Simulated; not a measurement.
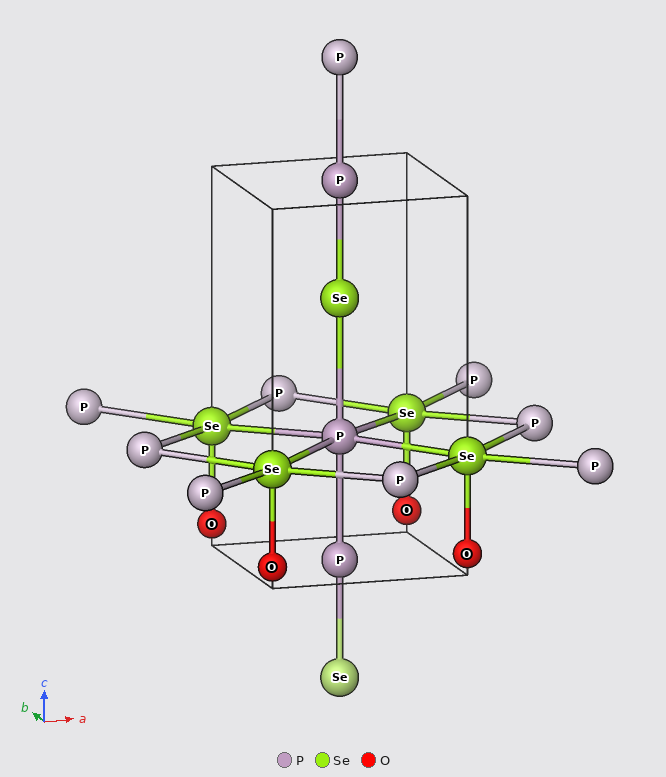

Ball-and-stick representation of a periodic structure, projected slightly off an axis. Thin lines show the conventional unit cell, with boundary atoms drawn in all their periodic places. Outside the box, the atoms bonded to those within are drawn, in fainter colours. Cell: a = 3.67 Å, b = 3.67 Å, c = 7.00 Å, α = 90.00°, β = 90.00°, γ = 90.00°.

The cell started as a random cell made by a generator, so it need not be a real form of the compound. Earlier steps of the study, as a rule a relaxation of our own, may have changed the cell and positions, so they can lie some per cent off the listed ones. A calculation with the program used it as input.

### Caption:

The stoichiometry is P$_{2}$Se$_{2}$O. Its lattice is primitive tetragonal, its space group P4mm (No. 99). The cell comprises 1 formula unit: 2 P, 2 Se, 1 O. From the bonds in the picture, the coordination numbers come out as P 2 to 6 (mean 4.0), Se 2 to 5 (mean 3.5) and O 1.

The calculation used DFT PBE+D3(BJ), scalar-relativistic, plane waves, PAW, with plane-wave cutoff 420 eV, a 10×10×6 grid in reciprocal space, Gaussian smearing of 0.1 eV, no spin polarisation.

### Is it conducting or gapped at this level?

A metal: bands cross the Fermi level.

### Predict the Bader charges.

P +0.06 to +0.46 e; Se -0.17 to +0.52 e; O -0.88 e.

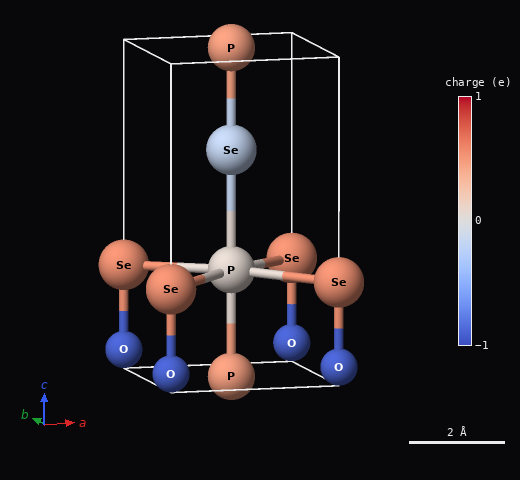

The atoms coloured by those charges. The run's cell of 5 atoms is drawn.

### Is the structure relaxed at this level of theory?

Yes. All forces vanish to within 0.01 eV/Å. The pressure is 0.0 GPa, close to zero.

Timing: the PBE+D3(BJ) single point behind this (5 atoms in its input) took 1.8 min on one thread of Intel Xeon at 2.7 GHz, with a peak memory of 0.6 GiB. Command: `dft run input.yaml --threads 1 --pin off --max-ram 2560MiB --backend cpu --events-out ev --progress --plain --runs-dir out`. The host was shared, and the program was a development build.
